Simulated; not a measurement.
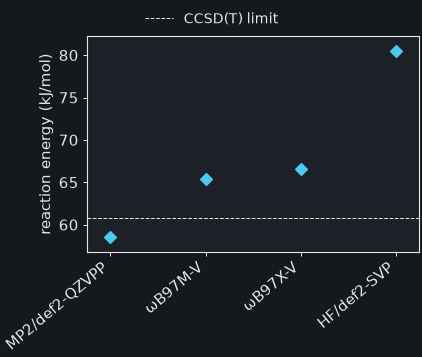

Electronic reaction energy of SiH₃F (F[SiH3]) + SiH₄SO₂ (O[SiH](O)S) → Si₂H₆SO₂ (O[SiH](O)S[SiH3]) + HF (F) (SMILES in brackets) at several levels (functionals in def2-TZVPP unless a basis is named), isolated molecules at PBE0-D4 triple-zeta geometries, minima by their frequencies, no zero-point or thermal terms. The line is frozen-core CCSD(T) at the basis limit (MP2 extrapolated from triple and quadruple zeta, plus CCSD(T) less MP2 in a smaller set). The distance of MP2/def2-QZVPP and HF/def2-SVP to the limit includes basis error.

**What range do the values span, the line included?**

From 58.6 kJ/mol (MP2/def2-QZVPP) to 80.5 kJ/mol (HF/def2-SVP).

**Give the values.**

```csv
level,kJ/mol,less CCSD(T) limit
MP2/def2-QZVPP,58.6,−2.2
ωB97M-V,65.3,4.5
ωB97X-V,66.5,5.7
HF/def2-SVP,80.5,19.7
CCSD(T) limit,60.8,0.0
```

Known limits of this run: one conformer of each flexible molecule.
